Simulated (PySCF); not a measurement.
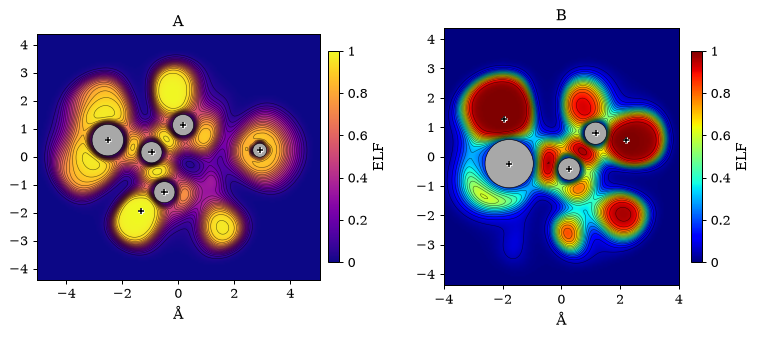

The electron localisation function of 2 systems, each on a plane through atoms (crosses mark nuclei in the plane; grey discs cover the cores).

Computed with CAM-B3LYP/def2-SVPD, SCF density, gas phase in PySCF 2.14.0.

System 1: C$_{3}$H$_{12}$BGeN (SMILES C[C]1(C)[NH2+][BH2-][GeH2]1), the plane of atoms C2, Ge6 and H17. Geometry: GFN2-xTB.

```xyz
18

C    -1.2169    1.1357   -0.7545
C    -0.3386    0.1739    0.0244
C    -1.1802   -0.7285    0.9053
N     0.4299   -0.6967   -0.9306
B     1.8472   -0.8901   -0.1939
Ge    1.3805    0.8038    0.9382
H    -1.9588    0.6136   -1.3669
H    -0.6128    1.7722   -1.4026
H    -1.7464    1.7837   -0.0605
H    -1.6810   -0.1333    1.6649
H    -0.5488   -1.4553    1.4131
H    -1.9427   -1.2651    0.3320
H     0.5835   -0.1762   -1.7900
H    -0.0624   -1.5572   -1.1718
H     1.8452   -1.8743    0.4599
H     2.7441   -0.8042   -0.9586
H     1.4694    2.2652    0.4870
H     0.9801    1.0390    2.3930
```

System 2: C$_{4}$H$_{7}$FSSi, the plane of atoms C4, C5 and C7. Geometry: GFN2-xTB.

```xyz
14

F    -2.5297   -0.5924   -0.7349
Si   -1.4179   -0.2934    0.4019
C    -0.4493    1.2970    0.0078
C     0.9094    0.8224   -0.5395
C     1.2512   -0.4941    0.0849
S     2.7142   -0.8438    0.6899
C     0.0915   -1.4271    0.1410
H    -2.1247   -0.3908    1.6627
H    -0.2839    1.8847    0.9104
H    -0.9450    1.9525   -0.7061
H     1.7023    1.5508   -0.3681
H     0.8298    0.6645   -1.6201
H    -0.0048   -1.9211   -0.8303
H     0.2562   -2.2096    0.8782
```

Which map belongs to which system?

Panel A is system 2, C$_{4}$H$_{7}$FSSi: the plane holds F, C, S and H. C–C (1.49 Å): the ELF peaks at about 0.95 between the atoms; localised, covalent bonding. Panel B is system 1, C$_{3}$H$_{12}$BGeN: the plane holds C, Ge and H. C–C (1.52 Å): the ELF peaks at about 0.95 between the atoms: a shared electron pair.

Timing: of two timed runs behind this (TDDFT CAM-B3LYP/def2-SVPD; inputs of 14 to 18 atoms), the shorter took 86 s of wall time and the longer 2.1 min, on one thread of Arm Neoverse N1. The hosts were shared, so the times are rough.
